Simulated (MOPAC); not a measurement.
**Frequency calculation of CH$_{2}$F$_{4}$Ge (part 1 of 2)**

CH$_{2}$F$_{4}$Ge, SMILES [F][GeH2][C](F)(F)F, computed with PM6-DH+, closed shell, dispersion DH+ (MOPAC 23.2.5).

The geometry was optimised with PM6-DH+.

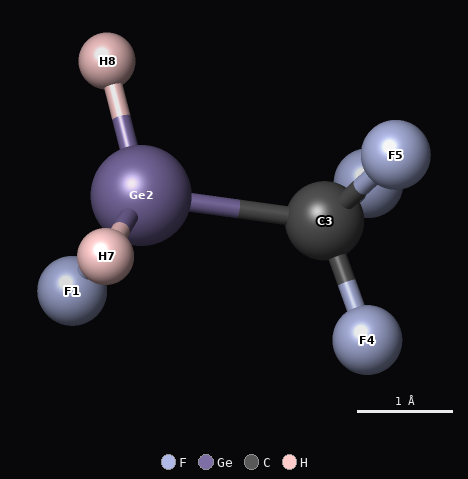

Figure 1. The structure (ball-and-stick view, seen at a tilt; atoms are numbered from 1 in the order of the input). Sticks mark near contacts. Bond lengths as drawn: C–F 1.34 to 1.35 Å, C–Ge 1.97 Å, F–Ge 1.76 Å and Ge–H 1.50 Å.

## Input (job.mop)
```
CHARGE=0 FORCE THERMO(200,600,200) PM6-DH+ AUX(PRECISION=6) T=10M THREADS=1
CH2F4Ge charge 0

F     -1.268295 1    -1.729019 1     0.328208 1
Ge     0.312210 1    -0.968475 1     0.145434 1
C     -0.165341 1     0.926188 1    -0.141233 1
F     -0.909091 1     1.189822 1    -1.223319 1
F      0.928171 1     1.696390 1    -0.312532 1
F     -0.819879 1     1.526832 1     0.861007 1
H      0.888713 1    -1.522371 1    -1.125538 1
H      0.988599 1    -1.103447 1     1.479166 1
```

Hardware: 1 thread of Intel Xeon (Granite Rapids), 16 GiB of memory available, shared host.

Launch command:
```bash
mopac job.mop
```

## What the program printed
```
MOPAC v23.2.5
PM6-DH+ CALCULATION RESULTS

 *  PM6-DH+    - CORRECT DISPERSION AND HYDROGEN BOND TERMS USING PM6-DH+
 *
 *
 *
 *                 CHARGE ON SYSTEM = 0
 *
 *
 *
 *  FORCE      - FORCE CALCULATION SPECIFIED
 *  THREADS=1  - MULTI-THREADING NOT USED
 *  AUX        - OUTPUT AUXILIARY INFORMATION
 *  THERMO     - THERMODYNAMIC QUANTITIES TO BE CALCULATED
CHARGE=0 FORCE THERMO(200,600,200) PM6-DH+ AUX(PRECISION=6) T=10M THREADS=1
 CH2F4Ge charge 0

   ATOM   CHEMICAL          X               Y               Z
  NUMBER   SYMBOL      (ANGSTROMS)     (ANGSTROMS)     (ANGSTROMS)

     1       F         -1.26829500  *  -1.72901900  *   0.32820800  *
     2      Ge          0.31221000  *  -0.96847500  *   0.14543400  *
     3       C         -0.16534100  *   0.92618800  *  -0.14123300  *
     4       F         -0.90909100  *   1.18982200  *  -1.22331900  *
     5       F          0.92817100  *   1.69639000  *  -0.31253200  *
     6       F         -0.81987900  *   1.52683200  *   0.86100700  *
     7       H          0.88871300  *  -1.52237100  *  -1.12553800  *
     8       H          0.98859900  *  -1.10344700  *   1.47916600  *

          CARTESIAN COORDINATES

    NO.       ATOM           X           Y           Z

     1         F         -1.2683     -1.7290      0.3282
     2        Ge          0.3122     -0.9685      0.1454
     3         C         -0.1653      0.9262     -0.1412
     4         F         -0.9091      1.1898     -1.2233
     5         F          0.9282      1.6964     -0.3125
     6         F         -0.8199      1.5268      0.8610
     7         H          0.8887     -1.5224     -1.1255
     8         H          0.9886     -1.1034      1.4792

 "Third-Generation Hydrogen-Bonding Corrections for Semiempirical QM Methods and Force Fields"

           Empirical Formula: C H2 F4 Ge  =     8 atoms

      MOLECULAR POINT GROUP   :   Cs

      RHF CALCULATION, NO. OF DOUBLY OCCUPIED LEVELS = 19

          *********************************************
          *                                           *
          *                 WARNING                   *
          *                                           *
          *********************************************

          Dispersion parameters missing for Germanium

          *********************************************
          *                                           *
          *              END OF WARNING               *
          *                                           *
          *********************************************

          HEAT OF FORMATION =    -223.642233 KCALS/MOLE

          CARTESIAN COORDINATE DERIVATIVES

   NUMBER  ATOM         X            Y            Z

     1       F      0.010260     0.002041    -0.008130
     2      Ge      0.020758    -0.008667     0.017955
     3       C     -0.003459     0.007092    -0.006840
     4       F     -0.005608     0.021222    -0.000903
     5       F     -0.003606    -0.007253    -0.000069
     6       F      0.000925    -0.006293    -0.009660
     7       H     -0.012557     0.002220     0.002439
     8       H     -0.006713    -0.010351     0.005208

 DIPOLE           X         Y         Z       TOTAL
 POINT-CHG.     2.534    -4.569    -0.000     5.224
 HYBRID        -0.258     1.105     0.000     1.135
 SUM            2.276    -3.463    -0.000     4.144

          GRADIENT NORM =   0.04629

          MOLECULAR WEIGHT =  162.61

          ROTATIONAL CONSTANTS IN CM(-1)

          A =    0.13083237   B =    0.05343770   C =    0.04783102

           PRINCIPAL MOMENTS OF INERTIA IN UNITS OF 10**(-40)*GRAM-CM**2

          A =      213.9589   B =      523.8390   C =      585.2427

          ORIENTATION OF MOLECULE IN FORCE CALCULATION

    NO.       ATOM         X         Y         Z

     1          F      -1.7937   -1.0008   -0.0000
     2         Ge      -0.0303   -1.0008   -0.0000
     3          C       0.3886    0.9292   -0.0000
     4          F      -0.0522    1.6284   -1.0538
     5          F       1.7185    1.1515   -0.0055
     6          F      -0.0429    1.6256    1.0595
     7          H       0.3793   -1.5873   -1.3202
     8          H       0.3795   -1.5877    1.3199

    FIRST DERIVATIVES WILL BE USED IN THE CALCULATION OF SECOND DERIVATIVES

          ESTIMATED TIME TO COMPLETE CALCULATION =        0.38 SECONDS

    FOR POINT-GROUP Cs   THERE ARE   2 UNIQUE SYMMETRY FUNCTIONS.

 STEP:   1 TIME =     0.00 SECS, INTEGRAL =      0.00 TIME LEFT:    600.00
 STEP:   2 TIME =     0.00 SECS, INTEGRAL =      0.00 TIME LEFT:    600.00
 STEP:   3 TIME =     0.00 SECS, INTEGRAL =      0.00 TIME LEFT:    600.00
 STEP:   4 TIME =     0.01 SECS, INTEGRAL =      0.01 TIME LEFT:    599.99
 STEP:   5 TIME =     0.00 SECS, INTEGRAL =      0.01 TIME LEFT:    599.99
 STEP:   6 TIME =     0.00 SECS, INTEGRAL =      0.01 TIME LEFT:    599.99
 STEP:   7 TIME =     0.01 SECS, INTEGRAL =      0.02 TIME LEFT:    599.98
 STEP:   8 TIME =     0.00 SECS, INTEGRAL =      0.02 TIME LEFT:    599.98
 STEP:   9 TIME =     0.00 SECS, INTEGRAL =      0.02 TIME LEFT:    599.98
 STEP:  10 TIME =     0.01 SECS, INTEGRAL =      0.02 TIME LEFT:    599.98
 STEP:  11 TIME =     0.00 SECS, INTEGRAL =      0.02 TIME LEFT:    599.98
 STEP:  12 TIME =     0.00 SECS, INTEGRAL =      0.02 TIME LEFT:    599.98
 STEP:  13 TIME =     0.00 SECS, INTEGRAL =      0.02 TIME LEFT:    599.98
 STEP:  14 TIME =     0.01 SECS, INTEGRAL =      0.03 TIME LEFT:    599.97
 STEP:  15 TIME =     0.00 SECS, INTEGRAL =      0.03 TIME LEFT:    599.97
 STEP:  16                       INTEGRAL =      0.03 TIME LEFT:    599.97
 STEP:  17                       INTEGRAL =      0.03 TIME LEFT:    599.97
 STEP:  18                       INTEGRAL =      0.03 TIME LEFT:    599.97
 STEP:  19 TIME =     0.00 SECS, INTEGRAL =      0.03 TIME LEFT:    599.97
 STEP:  20 TIME =     0.01 SECS, INTEGRAL =      0.04 TIME LEFT:    599.96
 STEP:  21 TIME =     0.00 SECS, INTEGRAL =      0.04 TIME LEFT:    599.96
 STEP:  22                       INTEGRAL =      0.04 TIME LEFT:    599.96
 STEP:  23                       INTEGRAL =      0.04 TIME LEFT:    599.96
 STEP:  24                       INTEGRAL =      0.04 TIME LEFT:    599.96

(To convert to Hartree/Bohr^2, multiply by (10^(-21) x N x a0^2)/(4.184 x 627.51) =  0.0642)

           FORCE MATRIX IN MILLIDYNES/ANGSTROM

                  F  1      Ge  2       C  3       F  4       F  5       F  6
 ------------------------------------------------------------------------------
     F    1   3.834332
    Ge    2   3.332134   7.700161
     C    3   0.174180   1.801290  13.293972
     F    4   0.030684   0.364491   5.975771   7.993945
     F    5   0.067950   0.344457   5.680752   1.530029   7.709949
     F    6   0.030670   0.364609   5.974785   1.530409   1.530234   7.993945
     H    7   0.252736   2.910570   0.184586   0.008685   0.019695   0.060571
     H    8   0.251701   2.910177   0.184871   0.059941   0.019957   0.008678

                  H  7       H  8
 ------------------------------
     H    7   3.244989
     H    8   0.199526   3.244989

          HEAT OF FORMATION =    -223.642233 KCALS/MOLE

          ZERO POINT ENERGY      20.316 KCAL/MOL

           NORMAL COORDINATE ANALYSIS (Total motion = 1 Angstrom)

   Root No.       1         2         3         4         5         6         7         8

                 1 A"      1 A'      2 A"      2 A'      3 A'      3 A"      4 A'      4 A"

                  27.0     128.3     196.7     222.5     307.1     449.7     478.7     510.0

           1    0.0000    0.0221   -0.0001   -0.0630    0.0128   -0.0000    0.0102    0.0000
           2   -0.0000    0.2993    0.0002   -0.1289   -0.0231    0.0000    0.0151   -0.0000
           3    0.1879    0.0001   -0.0128    0.0001    0.0002    0.0171   -0.0000   -0.0245
           4    0.0000    0.0271   -0.0001   -0.0611    0.0205   -0.0000    0.0036    0.0000
           5   -0.0000   -0.0442    0.0000    0.0153    0.1656    0.0000   -0.0084    0.0000
           6   -0.0485    0.0001   -0.0318    0.0001   -0.0000   -0.0160   -0.0000    0.0203
           7   -0.0000    0.0284    0.0001    0.1500    0.0050    0.0000   -0.1738   -0.0000
           8    0.0000   -0.0471   -0.0000   -0.0104   -0.0648   -0.0000    0.0435    0.0000
           9   -0.0056   -0.0001    0.1094   -0.0001   -0.0000   -0.0473   -0.0000   -0.0577
          10    0.0868   -0.0662   -0.0540    0.0526   -0.0532   -0.0640    0.1302   -0.0472
          11   -0.0008   -0.1080   -0.1671   -0.0930   -0.2056    0.0008   -0.0340    0.0239
          12   -0.0435   -0.0029    0.0185   -0.0173   -0.0476   -0.0166   -0.1820   -0.0295
          13   -0.0000   -0.0057    0.0001    0.1040    0.0097    0.0000   -0.1808   -0.0000
          14    0.0000    0.1251   -0.0002    0.2629   -0.1637   -0.0000    0.0523    0.0000
          15    0.1020   -0.0001    0.0411   -0.0001   -0.0002    0.0905    0.0000    0.0600
          16   -0.0869   -0.0662    0.0542    0.0525   -0.0530    0.0640    0.1302    0.0472
          17    0.0008   -0.1079    0.1671   -0.0926   -0.2057   -0.0008   -0.0340   -0.0239
          18   -0.0435    0.0026    0.0185    0.0168    0.0477   -0.0166    0.1821   -0.0295
          19   -0.1773   -0.0537   -0.0212   -0.0722    0.0186    0.0874    0.0586   -0.1920
          20    0.0653   -0.0929    0.1878   -0.0013    0.0611   -0.2988    0.0485    0.2514
          21   -0.1325   -0.0012   -0.1237    0.0018    0.0314    0.1565   -0.0056   -0.1681
          22    0.1774   -0.0537    0.0209   -0.0722    0.0189   -0.0875    0.0586    0.1920
          23   -0.0653   -0.0927   -0.1878   -0.0010    0.0611    0.2988    0.0485   -0.2514
          24   -0.1325    0.0015   -0.1237   -0.0015   -0.0315    0.1564    0.0057   -0.1681

   Root No.       9        10        11        12        13        14        15        16

                 5 A"      5 A'      6 A'      7 A'      8 A'      9 A'     10 A'      6 A"

                 604.2     623.7     690.3     732.1     788.9    1222.9    1259.3    1279.8

           1    0.0000    0.2113   -0.0452   -0.0514   -0.0299    0.0028   -0.0028    0.0000
           2   -0.0000    0.0098    0.0045    0.0091    0.0028    0.0023   -0.0009   -0.0001
           3    0.0280    0.0000    0.0003   -0.0001    0.0000    0.0005    0.0002   -0.0011
           4    0.0000   -0.0653    0.0044    0.0052   -0.0011    0.0017    0.0012    0.0000
           5    0.0000   -0.0043   -0.0204    0.0004    0.0024    0.0092    0.0056   -0.0000
           6   -0.0024   -0.0000   -0.0001    0.0000   -0.0000   -0.0001   -0.0001   -0.0015
           7   -0.0000    0.0106    0.0344   -0.0114    0.0050   -0.3248    0.3327   -0.0001
           8    0.0000    0.0089    0.1217   -0.0538    0.0180   -0.3237   -0.2980    0.0000
           9   -0.0140   -0.0000   -0.0000   -0.0000   -0.0000   -0.0000    0.0000    0.4899
          10   -0.0090   -0.0074   -0.0418    0.0170   -0.0058   -0.0314   -0.0554   -0.0615
          11    0.0102   -0.0055   -0.0003   -0.0075    0.0043    0.0573    0.0907    0.1009
          12   -0.0106   -0.0029   -0.0671    0.0351   -0.0119   -0.0807   -0.1296   -0.1514
          13   -0.0000    0.0142    0.0778   -0.0262    0.0124    0.2587   -0.1040   -0.0000
          14    0.0000   -0.0033   -0.0293    0.0110   -0.0016    0.0503   -0.0177    0.0001
          15    0.0092   -0.0000   -0.0002    0.0001   -0.0000   -0.0004   -0.0002   -0.0031
          16    0.0090   -0.0073   -0.0414    0.0168   -0.0058   -0.0308   -0.0551    0.0613
          17   -0.0102   -0.0056   -0.0004   -0.0074    0.0043    0.0571    0.0905   -0.1009
          18   -0.0106    0.0029    0.0674   -0.0353    0.0119    0.0811    0.1300   -0.1514
          19    0.3920    0.3016    0.1124    0.2913    0.2861   -0.0049    0.0221   -0.0211
          20    0.2320    0.1462    0.2491    0.2582   -0.2856    0.0240    0.0433   -0.0479
          21    0.0194    0.0408   -0.0738   -0.0211    0.2069   -0.0154   -0.0187    0.0296
          22   -0.3920    0.3016    0.1128    0.2911    0.2862   -0.0041    0.0225    0.0213
          23   -0.2320    0.1462    0.2489    0.2583   -0.2857    0.0237    0.0430    0.0479
          24    0.0194   -0.0409    0.0734    0.0212   -0.2069    0.0148    0.0182    0.0296

   Root No.      17        18

                 7 A"     11 A'

                2320.0    2369.9

           1    0.0000   -0.0013
           2   -0.0000    0.0004
           3   -0.0012    0.0000
           4    0.0000   -0.0034
           5   -0.0000    0.0045
           6   -0.0112   -0.0000
           7    0.0000   -0.0002
           8   -0.0000    0.0020
           9   -0.0022    0.0000
          10    0.0000    0.0000
          11    0.0001    0.0002
          12    0.0001    0.0000
          13   -0.0000    0.0002
          14    0.0000    0.0001
          15    0.0000   -0.0000
          16   -0.0000    0.0000
          17   -0.0001    0.0002
          18    0.0001    0.0000
          19   -0.1435    0.1323
          20    0.2034   -0.1829
          21    0.4251   -0.4408
          22    0.1435    0.1323
          23   -0.2034   -0.1829
          24    0.4251    0.4408

           MASS-WEIGHTED COORDINATE ANALYSIS (NORMAL COORDINATES)

   Root No.       1         2         3         4         5         6         7         8

                 1 A"      1 A'      2 A"      2 A'      3 A'      3 A"      4 A'      4 A"

                  27.0     128.3     196.7     222.5     307.1     449.7     478.7     510.0

           1    0.0000    0.0567   -0.0003   -0.1605    0.0266   -0.0001    0.0255    0.0000
           2   -0.0001    0.7697    0.0006   -0.3287   -0.0479    0.0001    0.0379   -0.0001
           3    0.6675    0.0002   -0.0448    0.0003    0.0003    0.0949   -0.0000   -0.1443
           4    0.0001    0.1364   -0.0006   -0.3043    0.0833   -0.0001    0.0177    0.0000
           5   -0.0000   -0.2222    0.0000    0.0761    0.6720    0.0000   -0.0412    0.0000
           6   -0.3369    0.0005   -0.2180    0.0006   -0.0001   -0.1735   -0.0000    0.2342
           7   -0.0000    0.0581    0.0002    0.3042    0.0083    0.0000   -0.3460   -0.0000
           8    0.0000   -0.0963   -0.0001   -0.0210   -0.1070   -0.0000    0.0866    0.0000
           9   -0.0159   -0.0002    0.3056   -0.0002   -0.0000   -0.2086   -0.0000   -0.2702
          10    0.3084   -0.1701   -0.1895    0.1340   -0.1104   -0.3548    0.3261   -0.2778
          11   -0.0030   -0.2778   -0.5868   -0.2371   -0.4270    0.0045   -0.0850    0.1405
          12   -0.1544   -0.0075    0.0650   -0.0440   -0.0989   -0.0921   -0.4559   -0.1735
          13   -0.0001   -0.0146    0.0003    0.2651    0.0202    0.0000   -0.4527   -0.0000
          14    0.0001    0.3216   -0.0006    0.6703   -0.3399   -0.0001    0.1310    0.0001
          15    0.3624   -0.0003    0.1442   -0.0003   -0.0003    0.5021    0.0000    0.3534
          16   -0.3085   -0.1701    0.1905    0.1340   -0.1100    0.3550    0.3260    0.2777
          17    0.0030   -0.2773    0.5869   -0.2362   -0.4271   -0.0045   -0.0850   -0.1405
          18   -0.1544    0.0067    0.0650    0.0429    0.0991   -0.0920    0.4559   -0.1735
          19   -0.1451   -0.0318   -0.0171   -0.0424    0.0089    0.1117    0.0338   -0.2605
          20    0.0534   -0.0550    0.1519   -0.0007    0.0292   -0.3818    0.0280    0.3411
          21   -0.1084   -0.0007   -0.1001    0.0011    0.0150    0.1999   -0.0033   -0.2280
          22    0.1451   -0.0318    0.0169   -0.0424    0.0090   -0.1118    0.0338    0.2605
          23   -0.0534   -0.0549   -0.1519   -0.0006    0.0292    0.3818    0.0280   -0.3411
          24   -0.1084    0.0009   -0.1001   -0.0009   -0.0151    0.1999    0.0033   -0.2280

   Root No.       9        10        11        12        13        14        15        16

                 5 A"      5 A'      6 A'      7 A'      8 A'      9 A'     10 A'      6 A"

                 604.2     623.7     690.3     732.1     788.9    1222.9    1259.3    1279.8
```

Run time: the MOPAC run behind this (8 atoms in its input) took 0.06 s of wall time on one thread of Intel Xeon 6975P-C (Granite Rapids). The machine was shared with other jobs, which can slow a run.
